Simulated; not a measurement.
# Geometry relaxation, with input and output: ZrH₂SCl₄

System: ZrH₂SCl₄.
Method: RHF/def2-SVP.

The input holds or restrains some coordinates. It belongs to a series of runs on one base structure; here: pulled along the bonds that form and break, towards end A. Figures and captions count atoms from 1; the log counts them from 0 in places.

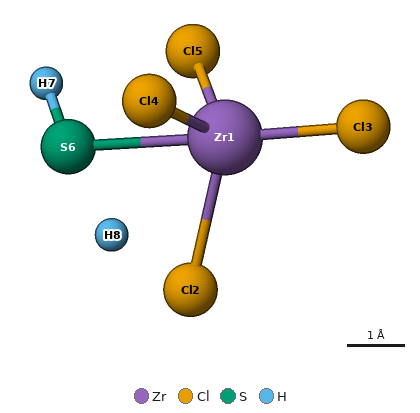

The input geometry (ball-and-stick view, seen at a tilt; atoms are numbered from 1 in the order of the input). Sticks mark near contacts.

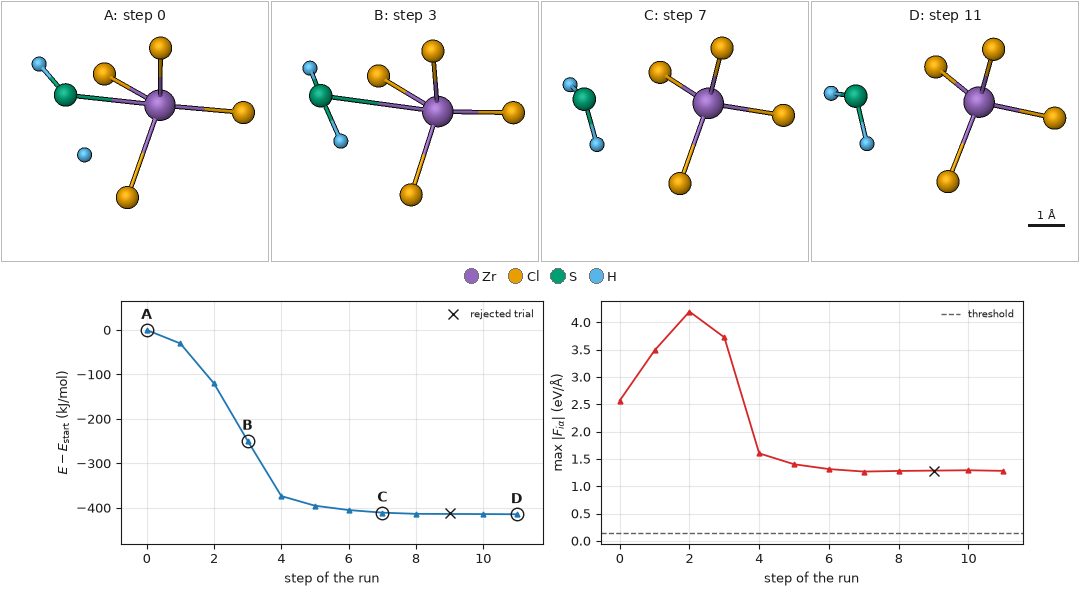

Frames of the restrained relaxation (ball-and-stick view, seen at a tilt) above the curves, on which the letters mark them (the first geometry is step 0 here and step 1 in the log).

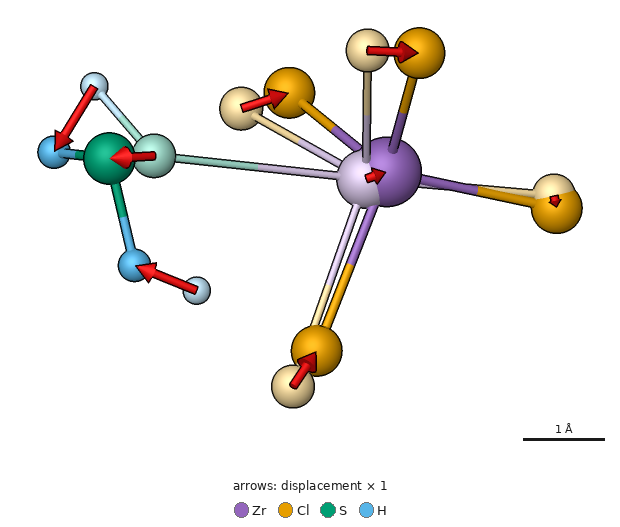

Start (faint) and end (solid) with the displacements as red arrows, at true length (ball-and-stick view, seen at a tilt). The two geometries are laid on each other by the best rigid fit. The energy falls by 414.4 kJ/mol in 11 geometry steps. Largest force component: 2.6 eV/Å at the start, 1.3 eV/Å at the end. The line search rejected the trial step at point 9 (counted from 0) and went back. H7 moves most after the best rigid fit: 0.96 Å. Largest moves by element: H 0.96 Å, Cl 0.68 Å, S 0.67 Å, Zr 0.27 Å. Among the contacts that change: Zr1–S6 2.850 → 3.745 Å, Zr1–Cl2 2.870 → 2.479 Å, S6–H8 1.757 → 1.370 Å, Zr1–Cl3 2.520 → 2.338 Å. New bonds form: S6–H8 (1.76 → 1.37 Å). Bonds break: Zr1–S6 (2.85 → 3.75 Å). Among the angles that change: Cl2–Zr1–Cl4 109.5° → 114.6°, Cl2–Zr1–Cl3 109.5° → 104.5°, Cl3–Zr1–Cl4 109.5° → 104.9°. (Atoms are counted from 1 in the order of the input.)

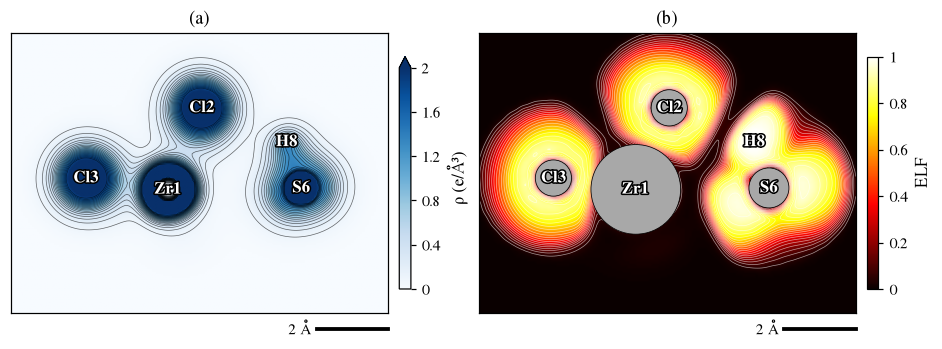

(a) total electron density; (b) electron localisation function on the plane of atoms Cl2, Zr1 and Cl3. Grey discs, where drawn, cover atomic cores. The section cuts through Zr, Cl, S and H sites. Zr–Cl (2.34 Å): ρ is about 0.6 e/Å³ halfway; the ELF peaks at about 0.90 in the valence shell of Cl, 0.8 Å from its nucleus, and is about 0.35 at the midpoint. Zr–Cl (2.48 Å): ρ is about 0.45 e/Å³ halfway; the ELF peaks at about 0.85 in the valence shell of Cl, 0.8 Å from its nucleus, and is about 0.35 at the midpoint.

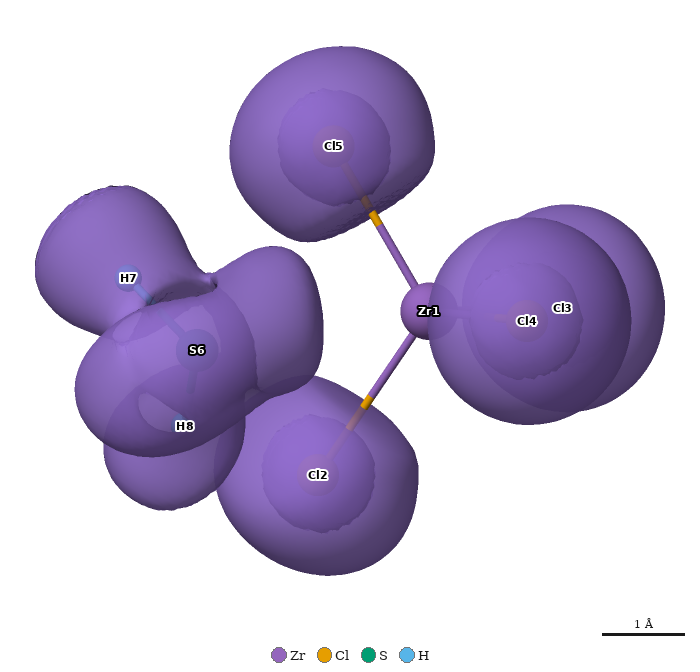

Isosurface of the ELF at 0.75 (purple), seen at a tilt. Only the valence region is drawn (cores and ρ < 0.01 e/Å³ removed). Profiles from the grid: Zr1···S6 (3.75 Å): the ELF is only about 0 between them; a non-bonded, intermolecular contact. Zr–Cl (2.34 Å): the ELF peaks at about 0.90 in the valence shell of Cl, 0.8 Å from its nucleus, and is about 0.35 at the midpoint.

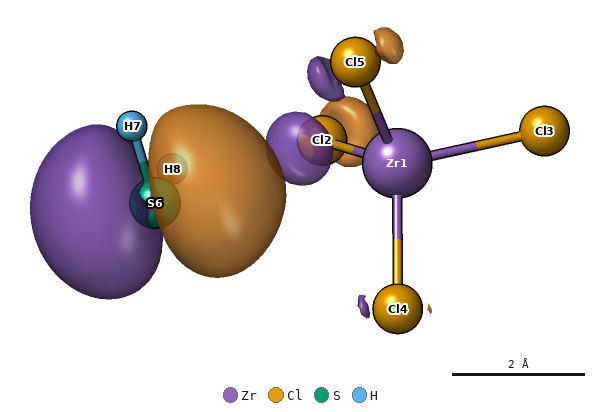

One frontier orbital at ±0.1 Å⁻³ᐟ² (orange and purple are the two phases), seen from the side. The HOMO, at −10.97 eV.

The input and output of the run follow.

Input:
```yaml
crystal:
  periodic: [false, false, false]
  atoms:
    - { symbol: Zr, position_ang: [0.0, 0.0, 0.0] }
    - { symbol: Cl, position_ang: [0.0, 0.0, 2.87] }
    - { symbol: Cl, position_ang: [2.3764, 0.0, -0.8392] }
    - { symbol: Cl, position_ang: [-1.1869, 2.0563, -0.8392] }
    - { symbol: Cl, position_ang: [-1.1869, -2.0563, -0.8392] }
    - { symbol: S, position_ang: [-2.7046, 0.0, 0.8987] }
    - { symbol: H, position_ang: [-3.4602, -0.8728, 0.1067] }
    - { symbol: H, position_ang: [-1.5972, 0.0, 2.2626] }
basis:
  gaussian: { orbitals: def2-SVP }
hamiltonian:
  xc: hf
relax:
  f_tol: 0.15
  max_steps: 25
  restrain:
    - { distance: [0, 5], at: 3.75, k: 30.0 }
    - { distance: [7, 1], at: 2.57, k: 30.0 }
    - { distance: [0, 1], at: 2.52, k: 30.0 }
    - { distance: [7, 5], at: 1.4, k: 30.0 }
output:
  orbitals: {}
```

Launch command:
```bash
dft run input.yaml --threads 2 --pin off --max-ram 3072MiB --backend cpu --events-out ev --progress --plain --runs-dir out
```

Log:
```
The last accepted step is kept in [file] (removed where the run ends without a failure and the disk answers)
Engine: dft, x86_64-unknown-linux-gnu
Functional definition: HF
  exchange = exact_x
  correlation = 0
1313 factors; integrals over basis functions are off by at most 3.3e-4 eV
mean field evaluation 1: about -62109.8310 eV, gradient 3.8e1 eV
mean field evaluation 2: about -62109.8376 eV, gradient 3.8e1 eV
mean field evaluation 4: about -62115.2896 eV, gradient 2.9e0 eV
mean field evaluation 8: about -62115.3455 eV, gradient 1.0e-1 eV
mean field -62115.34561596 eV, -2282.6968480930 hartree, gradient 2.4e-5 eV, S^2 0.000000; 0 other end points of the search recorded, 0 dependent functions left out
the calculation of the forces begins
reference -62115.34561596 eV, -2282.6968480930 hartree; 49, 49 occupied and 82, 82 virtual orbitals, 1313 factors
relax step   1: F+E_penalty+E_count = -62115.34561596 eV  Δ(F+E_penalty+E_count) = +0.000e0 eV  max|allowed force component| = 2.566e0 eV/Å  E_restraint = 27.02272422 eV  max|allowed force component, restraints' pulls added| = 3.139e1 eV/Å  Δτ_max = 0.0000 Å  (32 SCF iters, accepted)
  distance Zr 0 - S 5 = 2.8500 Å
  distance H 7 - Cl 1 = 1.7088 Å
  distance Zr 0 - Cl 1 = 2.8700 Å
  distance H 7 - S 5 = 1.7569 Å
these checks for a lower state are left out or cut short: starts, cluster_reference, orbital_swaps, neighbouring_geometries, increment
1313 factors; integrals over basis functions are off by at most 4.7e-4 eV
mean field evaluation 16: about -62115.6600 eV, gradient 8.8e-2 eV
mean field -62115.66005131 eV, -2282.7084033789 hartree, gradient 2.4e-5 eV, S^2 0.000000; 0 other end points of the search recorded, 0 dependent functions left out
[... from here on the field's lines of each further geometry are left out, up to the last ...]
relax step   2: F+E_penalty+E_count = -62115.66005131 eV  Δ(F+E_penalty+E_count) = -3.144e-1 eV  max|allowed force component| = 3.486e0 eV/Å  E_restraint = 12.10512496 eV  max|allowed force component, restraints' pulls added| = 2.213e1 eV/Å  Δτ_max = 0.1949 Å  (34 SCF iters, accepted)
relax step   3: F+E_penalty+E_count = -62116.59117439 eV  Δ(F+E_penalty+E_count) = -9.311e-1 eV  max|allowed force component| = 4.196e0 eV/Å  E_restraint = 3.85751763 eV  max|allowed force component, restraints' pulls added| = 1.066e1 eV/Å  Δτ_max = 0.1947 Å  (34 SCF iters, accepted)
relax step   4: F+E_penalty+E_count = -62117.92891549 eV  Δ(F+E_penalty+E_count) = -1.338e0 eV  max|allowed force component| = 3.724e0 eV/Å  E_restraint = 0.51928074 eV  max|allowed force component, restraints' pulls added| = 5.394e0 eV/Å  Δτ_max = 0.1948 Å  (33 SCF iters, accepted)
relax step   5: F+E_penalty+E_count = -62119.21601885 eV  Δ(F+E_penalty+E_count) = -1.287e0 eV  max|allowed force component| = 1.601e0 eV/Å  E_restraint = 0.03016337 eV  max|allowed force component, restraints' pulls added| = 1.387e0 eV/Å  Δτ_max = 0.1997 Å  (31 SCF iters, accepted)
relax step   6: F+E_penalty+E_count = -62119.44108165 eV  Δ(F+E_penalty+E_count) = -2.251e-1 eV  max|allowed force component| = 1.402e0 eV/Å  E_restraint = 0.02806527 eV  max|allowed force component, restraints' pulls added| = 1.236e0 eV/Å  Δτ_max = 0.1946 Å  (27 SCF iters, accepted)
relax step   7: F+E_penalty+E_count = -62119.54218889 eV  Δ(F+E_penalty+E_count) = -1.011e-1 eV  max|allowed force component| = 1.314e0 eV/Å  E_restraint = 0.03322903 eV  max|allowed force component, restraints' pulls added| = 7.663e-1 eV/Å  Δτ_max = 0.1990 Å  (28 SCF iters, accepted)
relax step   8: F+E_penalty+E_count = -62119.60308248 eV  Δ(F+E_penalty+E_count) = -6.089e-2 eV  max|allowed force component| = 1.268e0 eV/Å  E_restraint = 0.03777083 eV  max|allowed force component, restraints' pulls added| = 2.791e-1 eV/Å  Δτ_max = 0.2000 Å  (27 SCF iters, accepted)
relax step   9: F+E_penalty+E_count = -62119.63074592 eV  Δ(F+E_penalty+E_count) = -2.766e-2 eV  max|allowed force component| = 1.279e0 eV/Å  E_restraint = 0.04037165 eV  max|allowed force component, restraints' pulls added| = 9.708e-2 eV/Å  Δτ_max = 0.2000 Å  (28 SCF iters, accepted)
relax step  10: F+E_penalty+E_count = -62119.62197413 eV  Δ(F+E_penalty+E_count) = +8.772e-3 eV  max|allowed force component| = 1.282e0 eV/Å  E_restraint = 0.03765653 eV  max|allowed force component, restraints' pulls added| = 8.214e-1 eV/Å  Δτ_max = 0.1975 Å  (27 SCF iters, rejected (line search))
relax step  11: F+E_penalty+E_count = -62119.63619279 eV  Δ(F+E_penalty+E_count) = -5.447e-3 eV  max|allowed force component| = 1.292e0 eV/Å  E_restraint = 0.04023427 eV  max|allowed force component, restraints' pulls added| = 2.120e-1 eV/Å  Δτ_max = 0.0969 Å  (27 SCF iters, accepted)
the calculation of the forces begins
reference -62119.64005447 eV, -2282.8546657975 hartree; 49, 49 occupied and 82, 82 virtual orbitals, 1313 factors
relax step  12: F+E_penalty+E_count = -62119.64005447 eV  Δ(F+E_penalty+E_count) = -3.862e-3 eV  max|allowed force component| = 1.281e0 eV/Å  E_restraint = 0.04056463 eV  max|allowed force component, restraints' pulls added| = 9.844e-3 eV/Å  Δτ_max = 0.0758 Å  (26 SCF iters, accepted)
  distance Zr 0 - S 5 = 3.7455 Å
  distance H 7 - Cl 1 = 2.5795 Å
  distance Zr 0 - Cl 1 = 2.4788 Å
  distance H 7 - S 5 = 1.3701 Å
1313 factors; integrals over basis functions are off by at most 8.6e-4 eV
mean field evaluation 96: about -62115.7889 eV, gradient 3.3e1 eV
mean field -62119.64005447 eV, -2282.8546657975 hartree, gradient 1.6e-5 eV, S^2 0.000000; 1 other end points of the search recorded, 0 dependent functions left out
the calculation of the forces begins
reference -62119.64005447 eV, -2282.8546657975 hartree; 49, 49 occupied and 82, 82 virtual orbitals, 1313 factors
Total energy: -62119.64005447 eV, -2282.8546657975 hartree
Atom 0 at     0.206391     0.074334    -0.159380 Å, force    -0.161778    -0.068251     1.280803 eV/Å
Atom 1 at     0.128616    -0.046619     2.315235 Å, force     0.323474     0.064286    -1.226271 eV/Å
Atom 2 at     2.484479    -0.013449    -0.677548 Å, force     0.000541     0.001101    -0.000167 eV/Å
Atom 3 at    -0.537537     2.105660    -1.061370 Å, force    -0.001163     0.006131    -0.000295 eV/Å
Atom 4 at    -0.723402    -1.805648    -1.219944 Å, force     0.001270     0.003385    -0.001402 eV/Å
Atom 5 at    -3.285553     0.116071     1.194595 Å, force     0.669098    -0.162193     0.637078 eV/Å
Atom 6 at    -3.583919    -1.167189     0.979292 Å, force     0.008736    -0.005821     0.009844 eV/Å
Atom 7 at    -2.448474    -0.135960     2.249521 Å, force    -0.840178     0.161361    -0.699588 eV/Å
Dipole moment:    -0.243571    -0.198233     0.063945 e Å
```

Trajectory as extended XYZ (Å, eV, eV/Å), 12 frames, from step=1 to step=12:
```
8
Properties=species:S:1:pos:R:3:forces:R:3 step=1 energy=-62115.34562
Zr    0.0000    0.0000    0.0000   -2.5664   0.1185  -0.5461
Cl    0.0000    0.0000    2.8700   -0.8340   0.1897  -2.1658
Cl    2.3764    0.0000   -0.8392   -1.9518  -0.0124   0.8064
Cl   -1.1869    2.0563   -0.8392    2.1574  -1.1714   0.1000
Cl   -1.1869   -2.0563   -0.8392    2.0740   0.9909  -0.0537
S    -2.7046    0.0000    0.8987    0.2943   1.0801   0.5975
H    -3.4602   -0.8728    0.1067    1.3177   0.0813   1.7408
H    -1.5972    0.0000    2.2626   -0.4912  -1.2768  -0.4790
8
Properties=species:S:1:pos:R:3:forces:R:3 step=2 energy=-62115.66005
Zr    0.1368    0.0011    0.0206   -3.4856   0.3095   0.4175
Cl    0.1291    0.0018    2.8165    0.3293   0.0895  -2.4850
Cl    2.3653   -0.0001   -0.8337   -0.9736  -0.0105   0.4273
Cl   -1.1632    2.0418   -0.8368    2.2711  -1.5466   0.3347
Cl   -1.1640   -2.0436   -0.8384    2.1105   1.3990   0.3190
S    -2.8435    0.0148    1.0004    0.5815   2.2492   0.9836
H    -3.4515   -0.8760    0.1214    1.3984  -0.5498   1.9482
H    -1.7685   -0.0128    2.1704   -2.2315  -1.9404  -1.9453
8
Properties=species:S:1:pos:R:3:forces:R:3 step=3 energy=-62116.59117
Zr    0.2335    0.0050    0.0546   -4.1964   0.3297   0.8130
Cl    0.2607    0.0046    2.7433    0.4628   0.0161  -2.6441
Cl    2.3615   -0.0002   -0.8315    0.1258  -0.0088  -0.0002
Cl   -1.1333    2.0192   -0.8302    2.2769  -1.6778   0.5042
Cl   -1.1370   -2.0219   -0.8306    2.0513   1.5869   0.5728
S    -2.9676    0.0534    1.0706   -0.5015   1.9412   0.5787
H    -3.4320   -0.8882    0.1489    1.5960  -0.2799   2.0035
H    -1.9453   -0.0446    2.0952   -1.8150  -1.9074  -1.8278
8
Properties=species:S:1:pos:R:3:forces:R:3 step=4 energy=-62117.92891
Zr    0.2751    0.0072    0.0753   -3.7240   0.2950   0.5222
Cl    0.3489    0.0098    2.6313    0.3031  -0.0171  -2.1754
Cl    2.3767   -0.0003   -0.8358    0.4720  -0.0110  -0.1390
Cl   -1.0688    1.9734   -0.8139    1.9474  -1.5450   0.5712
Cl   -1.0798   -1.9753   -0.8106    1.7253   1.4702   0.6506
S    -3.1414    0.1073    1.1401   -0.5929   0.5018   0.2292
H    -3.3893   -0.8974    0.1986    1.2361   0.4650   1.8225
H    -2.0809   -0.0975    2.0354   -1.3669  -1.1588  -1.4812
8
Properties=species:S:1:pos:R:3:forces:R:3 step=5 energy=-62119.21602
Zr    0.2066    0.0126    0.0273   -0.4728   0.1472   1.1743
Cl    0.3506    0.0124    2.5088    0.1023  -0.0203  -1.4506
Cl    2.3728   -0.0005   -0.8377    0.0726  -0.0137  -0.0306
Cl   -0.9297    1.8969   -0.7915    0.4831  -0.0324  -0.0742
Cl   -0.9575   -1.8894   -0.7703    0.3980   0.0521   0.0103
S    -3.3147    0.1506    1.2294    0.7678  -1.0995  -0.0463
H    -3.3219   -0.8836    0.2911    0.2502   1.0318   1.3873
H    -2.1655   -0.1718    1.9634   -1.6013  -0.0652  -0.9701
8
Properties=species:S:1:pos:R:3:forces:R:3 step=6 energy=-62119.44108
Zr    0.1840    0.0404   -0.0248   -0.1107   0.0609   1.2531
Cl    0.2644    0.0187    2.4553    0.1882   0.0089  -1.3792
Cl    2.3753   -0.0048   -0.8355    0.0118  -0.0078   0.0414
Cl   -0.7910    1.9795   -0.9001    0.1644  -0.0006  -0.0699
Cl   -0.8591   -1.9174   -0.8297    0.1113   0.0754  -0.0055
S    -3.3377    0.1761    1.2897    1.1011  -1.2876   0.0103
H    -3.3247   -0.8831    0.4084   -0.0642   0.8141   0.8772
H    -2.2706   -0.2821    2.0570   -1.4018   0.3368  -0.7273
8
Properties=species:S:1:pos:R:3:forces:R:3 step=7 energy=-62119.54219
Zr    0.1631    0.0894   -0.0616    0.0016  -0.0334   1.2601
Cl    0.2226    0.0433    2.4164    0.1941   0.0560  -1.3136
Cl    2.3834   -0.0448   -0.7761    0.0096   0.0054   0.0330
Cl   -0.6568    2.0592   -1.0235    0.0194   0.0202  -0.0143
Cl   -0.8575   -1.8590   -0.9061    0.0289   0.0437  -0.0234
S    -3.3314    0.1333    1.3196    0.9643  -0.7638   0.2459
H    -3.3677   -0.9607    0.5215   -0.0376   0.3854   0.4584
H    -2.3152   -0.3335    2.1301   -1.1804   0.2864  -0.6461
8
Properties=species:S:1:pos:R:3:forces:R:3 step=8 energy=-62119.60308
Zr    0.1841    0.1059   -0.1025   -0.1386  -0.0300   1.2663
Cl    0.1716    0.0431    2.3750    0.2978   0.0705  -1.2681
Cl    2.4273   -0.0493   -0.7400    0.0070  -0.0002   0.0265
Cl   -0.5764    2.0958   -1.0803    0.0133  -0.0054   0.0151
Cl   -0.8393   -1.8134   -1.0009    0.0366   0.0165  -0.0327
S    -3.2966    0.1303    1.2922    0.7842  -0.5411   0.4455
H    -3.4547   -1.0530    0.6761   -0.0163   0.1944   0.1880
H    -2.3754   -0.3322    2.2007   -0.9839   0.2953  -0.6406
8
Properties=species:S:1:pos:R:3:forces:R:3 step=9 energy=-62119.63075
Zr    0.1889    0.0949   -0.1367   -0.0855  -0.0406   1.2795
Cl    0.1522   -0.0116    2.3390    0.2871   0.0856  -1.2269
Cl    2.4559   -0.0188   -0.6927    0.0116  -0.0030   0.0063
Cl   -0.5421    2.1011   -1.1032   -0.0228   0.0154   0.0171
Cl   -0.7614   -1.8105   -1.1266   -0.0267  -0.0267  -0.0299
S    -3.2872    0.1352    1.2578    0.7289  -0.3444   0.5535
H    -3.5514   -1.1084    0.8422   -0.0021   0.0601   0.0545
H    -2.4144   -0.2547    2.2408   -0.8905   0.2536  -0.6540
8
Properties=species:S:1:pos:R:3:forces:R:3 step=10 energy=-62119.62197 accepted=F
Zr    0.2215    0.0858   -0.1603   -0.1813  -0.1071   1.2817
Cl    0.1397   -0.0397    2.3144    0.3283   0.0895  -1.2344
Cl    2.4989    0.0021   -0.6816    0.0061  -0.0016   0.0005
Cl   -0.5294    2.1051   -1.0849   -0.0064   0.0070   0.0128
Cl   -0.7112   -1.8056   -1.1960    0.0170   0.0051  -0.0164
S    -3.2700    0.1309    1.1970    0.5012  -1.0084   0.6550
H    -3.6716   -1.1542    0.9921    0.2128   0.7126   0.0518
H    -2.4374   -0.1973    2.2397   -0.8777   0.3029  -0.7511
8
Properties=species:S:1:pos:R:3:forces:R:3 step=11 energy=-62119.63619
Zr    0.2065    0.0828   -0.1530   -0.1654  -0.0424   1.2921
Cl    0.1390   -0.0219    2.3224    0.3259   0.0661  -1.2298
Cl    2.4806   -0.0121   -0.6849    0.0085   0.0003  -0.0013
Cl   -0.5440    2.1012   -1.0798    0.0039  -0.0010   0.0039
Cl   -0.7333   -1.8117   -1.1769   -0.0019  -0.0050  -0.0138
S    -3.2762    0.1326    1.2234    0.6444  -0.4346   0.5858
H    -3.6000   -1.1338    0.9221    0.0394   0.1761   0.0443
H    -2.4318   -0.2099    2.2472   -0.8547   0.2404  -0.6811
8
Properties=species:S:1:pos:R:3:forces:R:3 step=12 energy=-62119.64005
Zr    0.2064    0.0743   -0.1594   -0.1618  -0.0683   1.2808
Cl    0.1286   -0.0466    2.3152    0.3235   0.0643  -1.2263
Cl    2.4845   -0.0134   -0.6775    0.0005   0.0011  -0.0002
Cl   -0.5375    2.1057   -1.0614   -0.0012   0.0061  -0.0003
Cl   -0.7234   -1.8056   -1.2199    0.0013   0.0034  -0.0014
S    -3.2856    0.1161    1.1946    0.6691  -0.1622   0.6371
H    -3.5839   -1.1672    0.9793    0.0087  -0.0058   0.0098
H    -2.4485   -0.1360    2.2495   -0.8402   0.1614  -0.6996
```

Results in brief:

```tsv
quantity	value
outcome	converged under the restraints of the input
total energy	−62119.6401 eV
mean-field energy	−62119.6401 eV
largest force (length of the vector) at the end, held atoms and coordinates included	1.293 eV/Å
hardware	2 threads of Intel Xeon (Granite Rapids), 32 GiB of memory available, shared host
wall time	27 s (CPU time 51 s)
peak memory	0.38 GiB
```
